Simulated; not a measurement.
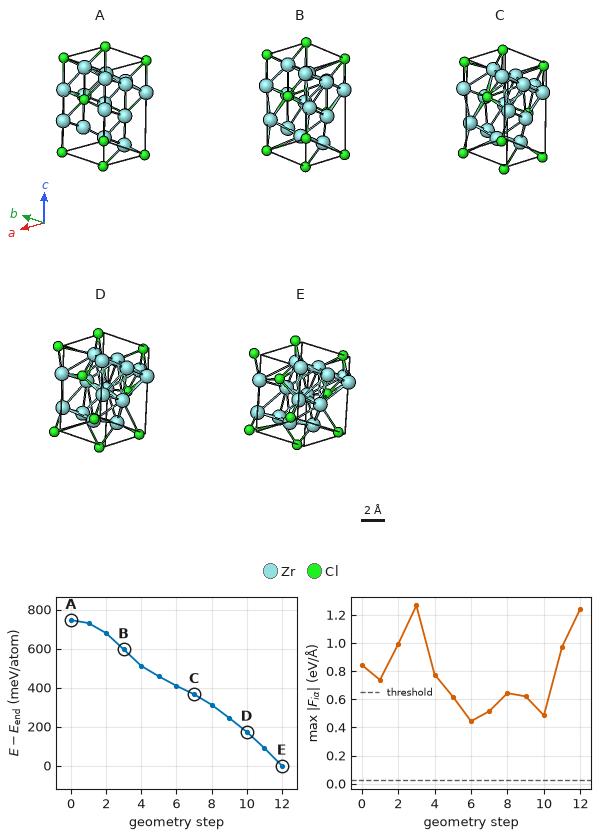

Frames of a relaxation of a crystal of Zr$_{4}$Cl (a generated structure, set up in P1) (coarse preliminary run), marked on the history of the run. A ball-and-stick model of the cell of the calculation, seen from a free direction.

These are results of DFT PBE, scalar-relativistic, plane waves, PAW, not measurements.

Input
```yaml
crystal:
  lattice:
    - [-2.6462021618, 4.4587367278, -0.0950747178]
    - [0.0840649339, -0.072424623, 5.605822555]
    - [7.7362577117, 4.341910609, 0.0575198858]
  atoms:
    - { symbol: Zr, position: [0.4992464171, 0.4944727767, 0.1681520606] }
    - { symbol: Zr, position: [0.0035027866, 0.4993513893, 0.6738041668] }
    - { symbol: Zr, position: [0.0038222137, 0.5034905451, 0.3360597825] }
    - { symbol: Zr, position: [0.4876355024, 0.4904677485, 0.8424651166] }
    - { symbol: Zr, position: [0.4929793976, 0.0123117592, 0.160023715] }
    - { symbol: Zr, position: [-0.0021410925, 0.0029765427, 0.6579713358] }
    - { symbol: Zr, position: [0.0071237041, -0.0093637913, 0.3322722783] }
    - { symbol: Zr, position: [0.5023546821, 0.0027385012, 0.836214733] }
    - { symbol: Cl, position: [1.0075469652, 0.0036252788, -0.0026955053] }
    - { symbol: Cl, position: [0.4979294235, -7.07504e-05, 0.4957323167] }
basis:
  ecutwfc: 420
kpoints:
  mp_grid: { grid: [4, 4, 4] }
hamiltonian:
  xc: pbe
scf:
  occupations: { method: gaussian, width: 0.2 }
  lower_state_search: "off"
output:
  forces: true
  stress: true
  eigenvalues: true
relax:
  adjacent_minimum: "off"
  f_tol: 0.025
  max_steps: 60
  cell: { stress_tol: 0.25 }
```

Command:
```bash
dft run input.yaml --threads 1 --pin off --max-ram 2560MiB --backend cpu --events-out ev --progress --plain --runs-dir out
```

Q: Describe the path.

A: The run was cut off at its time limit before the relaxation converged, so the last structure is only a point on the way. The atom that moves furthest relative to the cell is Zr8 (1.43 Å along [−1 −1 0]). Largest moves by element: Zr 1.43 Å, Cl 1.08 Å. Cell: a 5.186 → 5.009 Å (−3.4 %), b 5.607 → 6.326 Å (+12.8 %), c 8.872 → 7.159 Å (−19.3 %), α 89.2° → 90.2°, β 91.4° → 96.6°, γ 92.1° → 88.9°. Volume −12.6 %. Near-neighbour distances that change, for instance: Zr2–Zr7 6.598 → 3.966 Å, Zr3–Zr6 6.538 → 4.053 Å, Zr2–Zr3 5.925 → 3.700 Å, Zr5–Zr6 5.081 → 3.158 Å. New near contacts form: Zr1–Zr2 (5.14 → 3.40 Å), Zr1–Zr7 (4.02 → 3.13 Å), Zr1–Zr7 (4.15 → 3.30 Å), Zr1–Zr8 (4.07 → 3.07 Å). Bond angles that change, for instance: Zr6–Cl10–Zr7 179.0° → 114.8°, Zr1–Zr3–Zr2 118.6° → 64.5°, Zr3–Zr2–Zr4 119.7° → 67.1°. The space group stays P1 (No. 1). Over 12 geometry steps the energy falls by 746 meV per atom. The largest force component goes from 0.85 to 1.2 eV/Å. The pressure goes from 1.37 to 0.96 GPa. Cost: 9.6 min on 1 thread of Intel(R) Xeon(R) Platinum 8488C (Sapphire Rapids), with other jobs on the host, peak memory 0.76 GiB. From step 0 to 3: Zr1 moves most (0.55 Å), volume +0.4 %, energy −150 meV per atom. From step 3 to 7: Zr4 moves most (0.70 Å), volume −6.3 %, energy −230 meV per atom. From step 7 to 10: Cl10 moves most (0.58 Å), volume −2.0 %, energy −193 meV per atom. From step 10 to 12: Zr7 moves most (0.36 Å), volume −5.2 %, energy −174 meV per atom.

```tsv
step	E − E(0), meV/atom	largest force component, eV/Å	pressure, GPa	volume, Å³/atom
0	0.00	0.8451	1.37	25.768
1	-15.57	0.7381	-0.19	26.446
2	-66.82	0.9919	-0.29	26.187
3	-150.15	1.2672	-0.53	25.869
4	-234.94	0.7765	-0.33	25.431
5	-288.41	0.6200	0.09	24.974
6	-337.01	0.4445	0.42	24.599
7	-379.90	0.5156	1.10	24.244
8	-433.78	0.6442	1.20	24.094
9	-501.39	0.6211	0.36	24.002
10	-572.56	0.4857	-0.32	23.769
11	-655.53	0.9739	0.00	23.219
12	-746.16	1.2435	0.96	22.532
```
